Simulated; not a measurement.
A series of calculations on CH6OSn

## 1. Relaxation

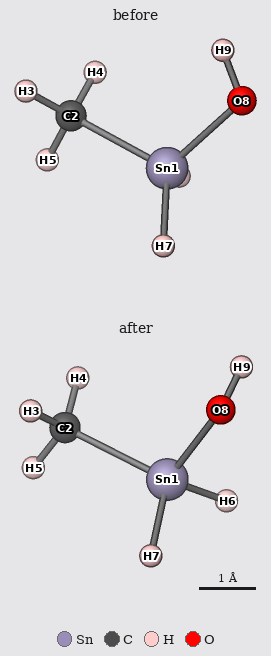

The structure of CH$_{6}$OSn before (top) and after (bottom) a relaxation, at one scale.

Style: ball-and-stick. Shown at a tilt.

The run was meant to prepare an end point of a later path (reaction) calculation, from a guessed geometry; whether the relaxed structure still is that end point isn't judged here.

Level of theory: RKS B3LYP/def2-SVP.

The input:
```yaml
crystal:
  periodic: [false, false, false]
  atoms:
    - { symbol: Sn, position_ang: [0.177906, 0.107837, 0.074231] }
    - { symbol: C, position_ang: [1.028364, -0.020759, 2.035793] }
    - { symbol: H, position_ang: [0.41386, -0.02356, 2.949894] }
    - { symbol: H, position_ang: [1.625381, -0.945076, 1.998566] }
    - { symbol: H, position_ang: [1.721807, 0.834198, 2.070225] }
    - { symbol: H, position_ang: [1.882656, 0.039209, -0.16986] }
    - { symbol: H, position_ang: [-0.738415, 1.439331, -0.488099] }
    - { symbol: O, position_ang: [-0.793395, -1.513045, -0.595046] }
    - { symbol: H, position_ang: [-0.941264, -2.162734, 0.108996] }
basis:
  gaussian: { orbitals: def2-SVP }
hamiltonian:
  xc: b3lyp
relax:
  f_tol: 0.03
  max_steps: 50
```

Launched with:
```bash
dft run input.yaml --threads 2 --pin off --max-ram 3072MiB --backend cpu --events-out ev --progress --plain --runs-dir out
```

Describe what moved and what it gained.

After 11 accepted moves (13 points after the start) the energy has fallen by 68.0 kJ/mol. Largest force component: 1.5 eV/Å at the start, 0.023 eV/Å at the end. The line search rejected the trial steps at points 7, 12 of the run, counted from 0. The forces were under the threshold at step 11 (counted from 0), but the run went on from there. The atom that moves furthest after the best rigid fit is H6 (0.90 Å). By element the largest moves are H 0.90 Å, O 0.43 Å, Sn 0.18 Å, C 0.11 Å. Among the contacts that change: Sn1–C2 2.142 → 2.169 Å, Sn1–H6 1.724 → 1.730 Å, Sn1–H7 1.711 → 1.717 Å. Among the angles between lasting bonds that change: C2–Sn1–H6 74.6° → 111.4°, Sn1–C2–H3 122.6° → 109.5°, C2–Sn1–H7 124.1° → 112.5°.

## 2. Relaxation

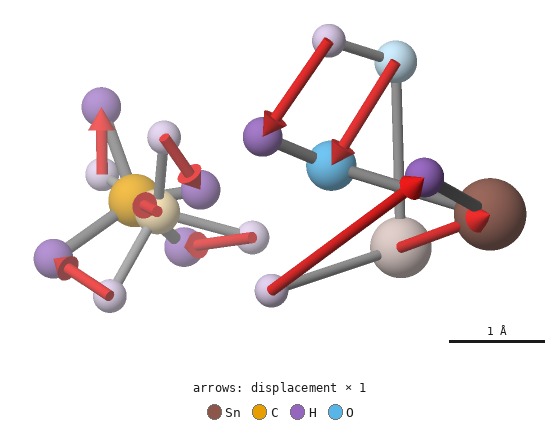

This is a relaxation of CH6OSn. The starting structure is drawn faded, the final one solid; red arrows show the displacements, at their true length. The two geometries are superimposed by the best rigid fit.

A ball-and-stick model, seen from a free direction.

The run was meant to prepare an end point of a later path (reaction) calculation, from a guessed geometry; whether the relaxed structure still is that end point isn't judged here.

All numbers below come from RKS B3LYP/def2-SVP.

Input
```yaml
crystal:
  periodic: [false, false, false]
  atoms:
    - { symbol: Sn, position_ang: [-0.020548, 0.048517, -1.01339] }
    - { symbol: C, position_ang: [1.635108, -0.028775, 1.900333] }
    - { symbol: H, position_ang: [0.705706, -0.621725, 1.891339] }
    - { symbol: H, position_ang: [2.290311, -0.413313, 2.700363] }
    - { symbol: H, position_ang: [1.405278, 1.033112, 2.087862] }
    - { symbol: H, position_ang: [2.171095, -0.131856, 0.939251] }
    - { symbol: H, position_ang: [-1.119351, 1.091064, -0.014292] }
    - { symbol: O, position_ang: [-0.978856, -1.670551, -0.56346] }
    - { symbol: H, position_ang: [-1.711843, -1.551073, 0.056695] }
basis:
  gaussian: { orbitals: def2-SVP }
hamiltonian:
  xc: b3lyp
relax:
  f_tol: 0.03
  max_steps: 50
```

Command:
```bash
dft run input.yaml --threads 2 --pin off --max-ram 3072MiB --backend cpu --events-out ev --progress --plain --runs-dir out
```

**Which element moves most?**

Hydrogen: up to 2.68 Å, against 1.60 Å for tin.

**Describe the change and its energy.**

Over 42 accepted moves (48 points after the start) the energy falls by 8.35 kJ/mol. Largest force component: 0.13 eV/Å at the start, 0.001 eV/Å at the end. The line search rejected the trial steps at points 2, 3, 8, 21, 24, 30 of the run, counted from 0. The forces were under the threshold at step 22 (counted from 0), but the run went on from there. The atom that moves furthest after the best rigid fit is H7 (2.68 Å). Largest moves by element: H 2.68 Å, Sn 1.60 Å, O 1.31 Å, C 0.57 Å. Near-neighbour distances that change, for instance: C2–H6 1.105 → 1.100 Å. Cost: 98 s on 2 threads of Arm Neoverse V1, on a shared host, peak memory 0.17 GiB.

Limits of the set-up: the start holds two separate molecules, 2.9 Å apart at their closest, whose relative position is a soft coordinate and is computed without a dispersion correction.

## 3. Path

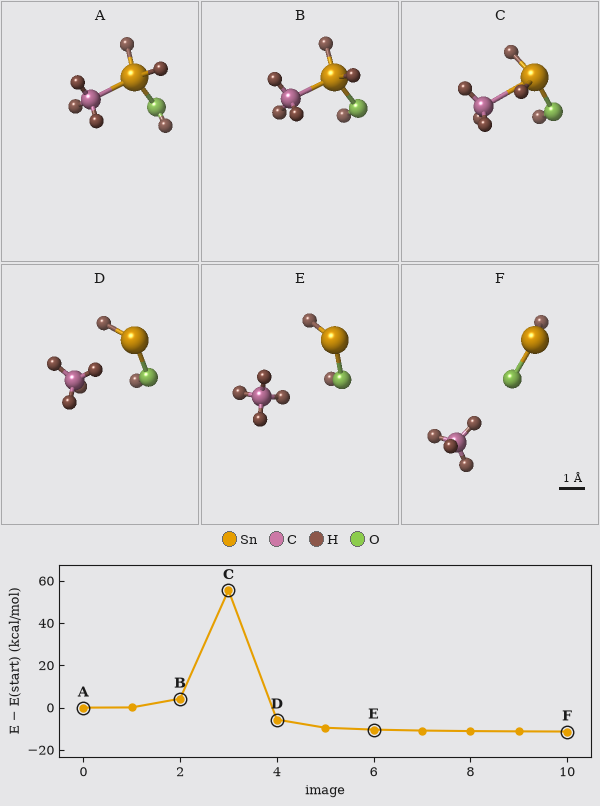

A nudged-elastic-band calculation for CH6OSn. Images are numbered from 0 (start) to 10 (end). Frames A to F are images 0, 2, 3, 4, 6, 10. The picture is a ball-and-stick view, seen at a tilt.

Level of theory: RKS B3LYP/def2-SVP. Settings: 9 movable images; climbing image; force threshold 0.05 eV/Å; iteration limit 60; starting path through a guess of the saddle point.

Q: Read off the barrier and say what moves.

A: The highest point, image 3, lies 55.6 kcal/mol above the start and 66.9 kcal/mol above the end; the end is at −11.3 kcal/mol relative to the start. Breaking: C–Sn (2.17 → 5.39 Å), H–Sn (1.73 → 5.71 Å). Forming: C–H (3.23 → 1.10 Å). The band converged in 35 iterations, with a climbing image at the top.

Cost: 10 min on 2 threads of Arm Neoverse V1 (shared host), peak memory 0.18 GiB.
